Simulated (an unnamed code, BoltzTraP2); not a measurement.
# CsKF2 (invented, alpha-NaFeO2 type): deformation potentials from strained cells

What does a small strain do to the gap and valleys of CsKF2 (invented, alpha-NaFeO2 type)? The cell was relaxed beforehand at this level; its volume lies 3.4 % over that of the starting entry.

Main program and level: unnamed code; DFT PBE, scalar-relativistic, plane waves, PAW.

### Step 1. Starting point

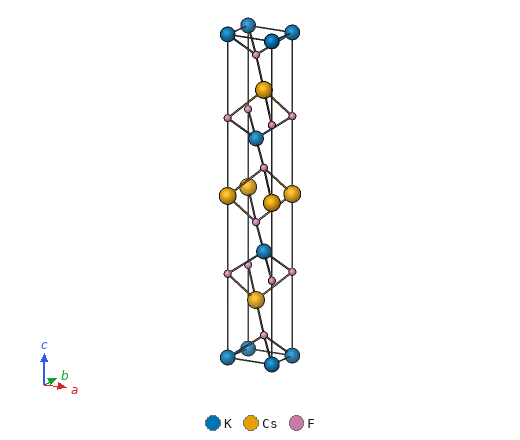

The cell as given, from a free direction (potassium blue, caesium orange, fluorine pink). This picture shows the conventional cell, with its axes. Bonds to atoms that aren't drawn are left out. Some periodic images of atoms are drawn too.

### Step 2. Tighter thresholds

The runs that follow take small differences, which need a base closer to rest than an ordinary relaxation gives.

input.yaml

```yaml
crystal:
  lattice:
    - [2.0356044534, 1.1752567791, 6.7051907742]
    - [-2.0356044534, 1.1752567791, 6.7051907742]
    - [0.0, -2.3505135582, 6.7051907742]
  atoms:
    - { symbol: K, position: [1.0, 0.0, 0.0] }
    - { symbol: Cs, position: [0.5, 0.5, 0.5] }
    - { symbol: F, position: [0.2590929265, 0.2590929265, 0.2590929265] }
    - { symbol: F, position: [0.7409070735, 0.7409070735, 0.7409070735] }
kpoints:
  mp_grid: { grid: [9, 9, 9] }
hamiltonian:
  xc: pbe
scf:
  occupations: { method: fixed }
output:
  forces: true
  stress: true
  eigenvalues: true
relax:
  adjacent_minimum: "off"
  f_tol: 0.001
  max_steps: 60
  cell: { stress_tol: 0.01 }
```

On the command line:

```bash
> dft run input.yaml --threads 2 --pin off --max-ram 5120MiB --backend cpu --events-out ev --progress --plain --runs-dir out
```

Numbers of over 12 decimals in the logs are rounded to 6 here.

What it wrote:

```text
[...]
cell:  # Å, volume = 96.2483 Å³
    - [2.035071, 1.174949, 6.708774]
    - [-2.035071, 1.174949, 6.708774]
    - [0, -2.349897, 6.708774]
  atoms:
    - { symbol: K, position: [1.000000, 0.0, 5.551115123125783e-17] }
    - { symbol: Cs, position: [0.5, 0.5, 0.5] }
    - { symbol: F, position: [0.259086, 0.259086, 0.259086] }
    - { symbol: F, position: [0.740914, 0.740914, 0.740914] }
[key lines of the parts left out:]
SCF converged after 6 iterations
Free energy (F): -8830.338751 eV
Fermi energy:    1.973871 eV
P = ⅓ Tr σ = -0.0001 GPa (-0.001 kbar)
```

Wall time 12 s (2 threads of Intel Xeon Platinum 8488C (Sapphire Rapids), shared host); peak memory 0.54 GiB.

Little changed from the start: no atom moved by 0.005 Å and no cell edge by 0.1 %.

Numbers from this step:

```
free energy                         : -8830.3388 eV
pressure                            : -1.18e-4 GPa
energy per atom                     : -2207.5847 eV
volume per atom                     : 24.06 Å³
VBM k                               : 0, 0, 0.4444
CBM k                               : 0, 0, 0
gap on the ground-state mesh        : 5.629 eV
direct gap on the ground-state mesh : 5.668 eV
```

### Step 3. Curvature at the band edges

Central differences along 13 directions give the curvature at each extremum. Two step lengths are used, which the caption names.

input.yaml

```yaml
crystal:
  lattice:
    - [2.0350709068, 1.1749487358, 6.7087737481]
    - [-2.0350709068, 1.1749487358, 6.7087737481]
    - [0.0, -2.3498974717, 6.7087737481]
  atoms:
    - { symbol: K, position: [1.0, 0.0, 0.0] }
    - { symbol: Cs, position: [0.5, 0.5, 0.5] }
    - { symbol: F, position: [0.2590858257, 0.2590858257, 0.2590858257] }
    - { symbol: F, position: [0.7409141743, 0.7409141743, 0.7409141743] }
kpoints:
  mp_grid: { grid: [9, 9, 9] }
hamiltonian:
  xc: pbe
scf:
  occupations: { method: gaussian, width: 0.01 }
  n_extra_bands: 10
output:
  eigenvalues: true
  eigenstates:
    kpoints:
      - [0.0, 0.0, 0.0]
      - [0.002591133, -0.002591133, 0.0]
      - [0.001495991, 0.001495991, -0.002991982]
      - [0.008541876, 0.008541876, 0.008541876]
      - [0.002890033, -0.000774382, -0.002115651]
      - [0.000774382, -0.002890033, 0.002115651]
      - [0.007872226, 0.004207811, 0.006040018]
      - [-0.004207811, -0.007872226, -0.006040018]
      [... 204 more points cut here ...]
checkpoint:
  read: start.run
  write: ck
  compress: false
  write_wavefunctions: false
  write_every: 100000
```

What it wrote:

```text
Warning: checkpoint.read: basis.xc_grid differs: saved 2, current 1 (points along each axis for each point of the dense box; where the key is left out runs that use forces, runs that use the stress, dielectric runs by a finite field, finite-displacement phonons, runs of phonons.displacement_patterns under a GGA or a meta-GGA, phonons by method: dfpt, dielectric runs by the response, runs on support functions, runs on [...]
[...]
--- Band table (eV; the first three rows and the last of 85) ---
  k-point 0: bands = [... 12 lower, 1.5532, 1.8752, 1.8752, 1.9341, 7.6026, 9.1194, 10.8470, 10.8470, ... 6 higher]
  k-point 1: bands = [... 12 lower, 1.6209, 1.7719, 1.8669, 1.9112, 7.9272, 9.2916, 10.4363, 11.0908, ... 6 higher]
  k-point 2: bands = [... 12 lower, 1.6057, 1.8124, 1.8488, 1.8710, 8.6712, 9.3945, 10.2766, 11.5653, ... 6 higher]
  k-point 84: bands = [... 12 lower, 1.6399, 1.7884, 1.7924, 1.8509, 8.7228, 9.4117, 10.1222, 10.3656, ... 6 higher]
[key lines of the parts left out:]
SCF converged after 3 iterations
Free energy (F): -8830.338905 eV
Fermi energy:    4.788265 eV
```

The job ended after 10 s (2 threads; peak memory 0.56 GiB; 20 s of CPU time).

Numbers from this step:

| Property | Result |
| --- | --- |
| free energy | -8830.3389 eV |
| gap | 5.623 eV |
| least direct gap at the extrema | 5.668 eV |

Principal masses from central differences at 0.008 and 0.03 1/Å; none where several bands meet, where no mass tensor could be fitted or where the gap at the point is too small for a parabola. Band extrema:

```
      band             point      k1      k2      k3  valleys in the zone  degeneracy  E - E_VBM (eV)  direct gap there (eV)  m1 (m_e)  m2 (m_e)  m3 (m_e)  DOS mass of one valley (m_e)  conductivity mass (m_e)  non-parabolicity (1/eV)
conduction                 Γ       0       0       0                    1           1           5.623                  5.668     0.444     0.444     0.515                         0.467                    0.466                        -
conduction                 F       0    -0.5    -0.5                    3           1           6.284                  6.284     0.446     0.903      1.54                         0.852                     0.75                        -
   valence                 F       0    -0.5    -0.5                    3           1               0                  6.284      2.47      4.22      6.22                          4.02                     3.74                        -
   valence  (0.02,0.02,0.42)  0.0187  0.0187  0.4175                    6           1         -0.0029                  6.682      3.78        13      13.4                          8.69                     7.21                        -
```

The refined gap is 5.623 eV, 5 meV under the value on the ground-state mesh, which misses an extremum. Spin–orbit coupling is left out, and with these heavy atoms it can move the edges and change the masses.

### Step 4. Strained cell: uniform, +0.5 %

Uniform scaling of the cell gives the volume potentials and the stiffness against it.

The cell differs from the one that the last finished run ended in (a 7.108 → 7.144 Å, b 7.108 → 7.144 Å, c 7.108 → 7.144 Å).

input.yaml

```yaml
crystal:
  lattice:
    - [2.0452462613, 1.1808234795, 6.7423176168]
    - [-2.0452462613, 1.1808234795, 6.7423176168]
    - [0.0, -2.361646959, 6.7423176168]
  atoms:
    - { symbol: K, position: [1.0, 0.0, 0.0] }
    - { symbol: Cs, position: [0.5, 0.5, 0.5] }
    - { symbol: F, position: [0.2590858257, 0.2590858257, 0.2590858257] }
    - { symbol: F, position: [0.7409141743, 0.7409141743, 0.7409141743] }
kpoints:
  mp_grid: { grid: [6, 6, 6] }
hamiltonian:
  xc: pbe
scf:
  occupations: { method: gaussian, width: 0.01 }
  n_extra_bands: 7
output:
  forces: true
  stress: true
  eigenvalues: true
  eigenstates:
    kpoints:
      - [0.0, 0.0, 0.0]
      - [0.0, 0.5, 0.5]
      - [0.5, 0.0, 0.5]
      - [0.5, 0.5, 0.0]
      - [0.0, 0.5, 0.5]
      - [0.5, 0.0, 0.5]
      - [0.5, 0.5, 0.0]
  write_potential: true
  volumetric_format: npy
relax:
  adjacent_minimum: "off"
  f_tol: 0.002
  max_steps: 30
```

What it wrote:

```text
[...]
--- Relaxed structure (3 steps of the walk, 2 accepted, 0 SCFs on fresh bases) ---
  F+E_penalty+E_count = -8830.33711039 eV   max|allowed force component| = 5.748e-5 eV/Å
  atoms:
    - { symbol: K, position: [1.0, 0.0, -5.551115123125783e-17] }
    - { symbol: Cs, position: [0.5, 0.5, 0.5] }
    - { symbol: F, position: [0.258908, 0.258908, 0.258908] }
    - { symbol: F, position: [0.741092, 0.741092, 0.741092] }
[key lines of the parts left out:]
SCF converged after 6 iterations
Free energy (F): -8830.337110 eV
Fermi energy:    4.646820 eV
P = ⅓ Tr σ = -0.3436 GPa (-3.436 kbar)
```

Run time: 4.7 s. Hardware: 2 threads; peak memory 0.47 GiB; 8.9 s of CPU time.

No atom moved by 0.005 Å in the relaxation.

From the run's Fermi level; bands 1 to 16 are filled. Levels at the listed points:

| k1 | k2 | k3 | band 14 (eV) | band 15 (eV) | band 16 (eV) | band 17 (eV) | band 18 (eV) | band 19 (eV) |
| --- | --- | --- | --- | --- | --- | --- | --- | --- |
| 0 | 0 | 0 | -2.875 | -2.875 | -2.82 | 2.781 | 4.331 | 6.057 |
| 0 | 0.5 | 0.5 | -2.847 | -2.831 | -2.782 | 3.505 | 5.301 | 5.598 |
| 0.5 | 0 | 0.5 | -2.847 | -2.831 | -2.782 | 3.505 | 5.301 | 5.598 |
| 0.5 | 0.5 | 0 | -2.847 | -2.831 | -2.782 | 3.505 | 5.301 | 5.598 |
| 0 | 0.5 | 0.5 | -2.847 | -2.831 | -2.782 | 3.505 | 5.301 | 5.598 |
| 0.5 | 0 | 0.5 | -2.847 | -2.831 | -2.782 | 3.505 | 5.301 | 5.598 |
| 0.5 | 0.5 | 0 | -2.847 | -2.831 | -2.782 | 3.505 | 5.301 | 5.598 |

The pressure is -0.34 GPa.

### Step 5. Strained cell: uniform, -0.5 %

The opposite sign, so that central differences cancel the even orders.

The cell differs from the one that the last finished run ended in (a 7.144 → 7.073 Å, b 7.144 → 7.073 Å, c 7.144 → 7.073 Å).

Changes to input.yaml since step 4:

```diff
@@ -2,5 +2,5 @@
   lattice:
-    - [2.0452462613, 1.1808234795, 6.7423176168]
-    - [-2.0452462613, 1.1808234795, 6.7423176168]
-    - [0.0, -2.361646959, 6.7423176168]
+    - [2.0248955522, 1.1690739922, 6.6752298793]
+    - [-2.0248955522, 1.1690739922, 6.6752298793]
+    - [0.0, -2.3381479843, 6.6752298793]
   atoms:
```

What it wrote:

```text
[...]
Crystal: 4 atoms, lattice volume = 94.812 Å³
Basis set: ecut = 420 eV, 1853 PW (Γ), FFT grids on a1−a2, a2, −a2+a3, exchange–correlation on 60×96×60 points (8 copies of the dense FFT grid, shifted against one another)
Bands: 23, of which v1, the nominal top of the filled ones, is band 16 counted from 1 (15 counted from 0)
Symmetry: 12 space group operations
[...]
--- Relaxed structure (3 steps of the walk, 2 accepted, 0 SCFs on fresh bases) ---
  F+E_penalty+E_count = -8830.33710693 eV   max|allowed force component| = 4.384e-5 eV/Å
  atoms:
    - { symbol: K, position: [1.0, 5.551115123125783e-17, -5.551115123125783e-17] }
    - { symbol: Cs, position: [0.500000, 0.500000, 0.5] }
    - { symbol: F, position: [0.259271, 0.259271, 0.259271] }
    - { symbol: F, position: [0.740729, 0.740729, 0.740729] }
[key lines of the parts left out:]
SCF converged after 6 iterations
Free energy (F): -8830.337107 eV
Fermi energy:    4.938868 eV
P = ⅓ Tr σ = 0.3709 GPa (3.709 kbar)
```

Run time: 4.6 s. Hardware: 2 threads; peak memory 0.47 GiB.

No atom moved by 0.005 Å in the relaxation.

From the run's Fermi level; bands 1 to 16 are filled. Levels at the listed points:

| k1 | k2 | k3 | band 14 (eV) | band 15 (eV) | band 16 (eV) | band 17 (eV) | band 18 (eV) | band 19 (eV) |
| --- | --- | --- | --- | --- | --- | --- | --- | --- |
| 0 | 0 | 0 | -2.957 | -2.957 | -2.894 | 2.842 | 4.325 | 6.053 |
| 0 | 0.5 | 0.5 | -2.92 | -2.898 | -2.842 | 3.436 | 5.332 | 5.634 |
| 0.5 | 0 | 0.5 | -2.92 | -2.898 | -2.842 | 3.436 | 5.332 | 5.634 |
| 0.5 | 0.5 | 0 | -2.92 | -2.898 | -2.842 | 3.436 | 5.332 | 5.634 |
| 0 | 0.5 | 0.5 | -2.92 | -2.898 | -2.842 | 3.436 | 5.332 | 5.634 |
| 0.5 | 0 | 0.5 | -2.92 | -2.898 | -2.842 | 3.436 | 5.332 | 5.634 |
| 0.5 | 0.5 | 0 | -2.92 | -2.898 | -2.842 | 3.436 | 5.332 | 5.634 |

The pressure is 0.37 GPa.

### Step 6. Strained cell: along x, +0.5 %

A stretch along x gives the potentials and stresses for that axis.

Changes to input.yaml since step 5:

```diff
@@ -2,5 +2,5 @@
   lattice:
-    - [2.0248955522, 1.1690739922, 6.6752298793]
-    - [-2.0248955522, 1.1690739922, 6.6752298793]
-    - [0.0, -2.3381479843, 6.6752298793]
+    - [2.0452462613, 1.1749487358, 6.7087737481]
+    - [-2.0452462613, 1.1749487358, 6.7087737481]
+    - [0.0, -2.3498974717, 6.7087737481]
   atoms:
```

What it wrote:

```text
[...]
Crystal: 4 atoms, lattice volume = 96.729 Å³
Basis set: ecut = 420 eV, 1897 PW (Γ), FFT grids on a1−a2, a2, −a2+a3, exchange–correlation on 60×96×60 points (8 copies of the dense FFT grid, shifted against one another)
Bands: 23, of which v1, the nominal top of the filled ones, is band 16 counted from 1 (15 counted from 0)
Symmetry: 4 space group operations
[...]
k-point 67: bands = [... 12 lower, 1.6739, 1.6770, 1.6775, 1.6820, 8.3968, 9.2860, 10.0544, 10.9356, ... 3 higher]
--- Relaxed structure (3 steps of the walk, 2 accepted, 0 SCFs on fresh bases) ---
  F+E_penalty+E_count = -8830.33839606 eV   max|allowed force component| = 1.179e-3 eV/Å
  atoms:
    - { symbol: K, position: [1.0, 0.0, 0.0] }
    - { symbol: Cs, position: [0.5, 0.5, 0.5] }
    - { symbol: F, position: [0.258847, 0.258847, 0.259425] }
    - { symbol: F, position: [0.741153, 0.741153, 0.740575] }
[key lines of the parts left out:]
SCF converged after 5 iterations
Free energy (F): -8830.338396 eV
Fermi energy:    4.742944 eV
P = ⅓ Tr σ = -0.1167 GPa (-1.167 kbar)
```

Elapsed: 11 s, on 2 threads; peak memory 0.52 GiB; 21 s of CPU time.

No atom moved by 0.005 Å in the relaxation.

From the run's Fermi level; bands 1 to 16 are filled. Levels at the listed points:

| k1 | k2 | k3 | band 14 (eV) | band 15 (eV) | band 16 (eV) | band 17 (eV) | band 18 (eV) | band 19 (eV) |
| --- | --- | --- | --- | --- | --- | --- | --- | --- |
| 0 | 0 | 0 | -2.905 | -2.901 | -2.844 | 2.801 | 4.336 | 6.024 |
| 0 | 0.5 | 0.5 | -2.871 | -2.854 | -2.801 | 3.488 | 5.303 | 5.614 |
| 0.5 | 0 | 0.5 | -2.871 | -2.854 | -2.801 | 3.488 | 5.303 | 5.614 |
| 0.5 | 0.5 | 0 | -2.873 | -2.851 | -2.801 | 3.482 | 5.316 | 5.609 |
| 0 | 0.5 | 0.5 | -2.871 | -2.854 | -2.801 | 3.488 | 5.303 | 5.614 |
| 0.5 | 0 | 0.5 | -2.871 | -2.854 | -2.801 | 3.488 | 5.303 | 5.614 |
| 0.5 | 0.5 | 0 | -2.873 | -2.851 | -2.801 | 3.482 | 5.316 | 5.609 |

### Step 7. Strained cell: along x, -0.5 %

The opposite sign, so that central differences cancel the even orders.

The cell differs from the one that the last finished run ended in (γ 33.4 → 33.1°; other edges change by under 0.2 %).

Changes to input.yaml since step 6:

```diff
@@ -2,4 +2,4 @@
   lattice:
-    - [2.0452462613, 1.1749487358, 6.7087737481]
-    - [-2.0452462613, 1.1749487358, 6.7087737481]
+    - [2.0248955522, 1.1749487358, 6.7087737481]
+    - [-2.0248955522, 1.1749487358, 6.7087737481]
     - [0.0, -2.3498974717, 6.7087737481]
```

What it wrote:

```text
[...]
Crystal: 4 atoms, lattice volume = 95.767 Å³
Basis set: ecut = 420 eV, 1881 PW (Γ), FFT grids on a1−a2, a2, −a2+a3, exchange–correlation on 60×96×60 points (8 copies of the dense FFT grid, shifted against one another)
Bands: 23, of which v1, the nominal top of the filled ones, is band 16 counted from 1 (15 counted from 0)
Symmetry: 4 space group operations
[...]
--- Relaxed structure (3 steps of the walk, 2 accepted, 0 SCFs on fresh bases) ---
  F+E_penalty+E_count = -8830.33851026 eV   max|allowed force component| = 1.065e-3 eV/Å
  atoms:
    - { symbol: K, position: [1.0, 0.0, -5.551115123125783e-17] }
    - { symbol: Cs, position: [0.500000, 0.500000, 0.5] }
    - { symbol: F, position: [0.259331, 0.259331, 0.258750] }
    - { symbol: F, position: [0.740669, 0.740669, 0.741250] }
[key lines of the parts left out:]
SCF converged after 5 iterations
Free energy (F): -8830.338510 eV
Fermi energy:    4.839736 eV
P = ⅓ Tr σ = 0.1199 GPa (1.199 kbar)
```

Run time: 11 s. Hardware: 2 threads; peak memory 0.52 GiB.

Hardly anything moved in the relaxation; the energy changed by under 0.2 meV an atom.

From the run's Fermi level; bands 1 to 16 are filled. Levels at the listed points:

```csv
k1,k2,k3,band 14 (eV),band 15 (eV),band 16 (eV),band 17 (eV),band 18 (eV),band 19 (eV)
0,0,0,-2.931,-2.927,-2.869,2.822,4.32,6.027
0,0.5,0.5,-2.896,-2.874,-2.822,3.455,5.33,5.618
0.5,0,0.5,-2.896,-2.874,-2.822,3.455,5.33,5.618
0.5,0.5,0,-2.893,-2.877,-2.822,3.461,5.317,5.623
0,0.5,0.5,-2.896,-2.874,-2.822,3.455,5.33,5.618
0.5,0,0.5,-2.896,-2.874,-2.822,3.455,5.33,5.618
0.5,0.5,0,-2.893,-2.877,-2.822,3.461,5.317,5.623
```

### Step 8. Strained cell: along z, +0.5 %

A stretch along z gives the potentials and stresses for that axis.

The cell differs from the one that the last finished run ended in (a 7.106 → 7.140 Å, b 7.106 → 7.140 Å, c 7.108 → 7.140 Å).

Changes to input.yaml since step 7:

```diff
@@ -2,5 +2,5 @@
   lattice:
-    - [2.0248955522, 1.1749487358, 6.7087737481]
-    - [-2.0248955522, 1.1749487358, 6.7087737481]
-    - [0.0, -2.3498974717, 6.7087737481]
+    - [2.0350709068, 1.1749487358, 6.7423176168]
+    - [-2.0350709068, 1.1749487358, 6.7423176168]
+    - [0.0, -2.3498974717, 6.7423176168]
   atoms:
```

What it wrote:

```text
[...]
Crystal: 4 atoms, lattice volume = 96.729 Å³
Basis set: ecut = 420 eV, 1901 PW (Γ), FFT grids on a1−a2, a2, −a2+a3, exchange–correlation on 60×96×60 points (8 copies of the dense FFT grid, shifted against one another)
Bands: 23, of which v1, the nominal top of the filled ones, is band 16 counted from 1 (15 counted from 0)
Symmetry: 12 space group operations
[...]
--- Relaxed structure (3 steps of the walk, 2 accepted, 0 SCFs on fresh bases) ---
  F+E_penalty+E_count = -8830.33848573 eV   max|allowed force component| = 8.833e-8 eV/Å
  atoms:
    - { symbol: K, position: [1.0, 5.551115123125783e-17, 0.0] }
    - { symbol: Cs, position: [0.500000, 0.500000, 0.500000] }
    - { symbol: F, position: [0.259004, 0.259004, 0.259004] }
    - { symbol: F, position: [0.740996, 0.740996, 0.740996] }
[key lines of the parts left out:]
SCF converged after 5 iterations
Free energy (F): -8830.338486 eV
Fermi energy:    4.742090 eV
P = ⅓ Tr σ = -0.1194 GPa (-1.194 kbar)
```

Elapsed: 5.6 s, on 2 threads; peak memory 0.47 GiB; 11 s of CPU time.

(Part 1 of 2 ends here.)

[Launcher and loader lines and one remark on files are left out of these logs.]

[Logs are printed without paths, hosts, clocks, repeated set-up lines and the standing remarks that a program may print on its own settings, such as how far it seeks lower states.]

[Hosts, paths, dates, database ids (printed as entryN), source tags and the programs' standing remarks are cut or masked in the printed files.]
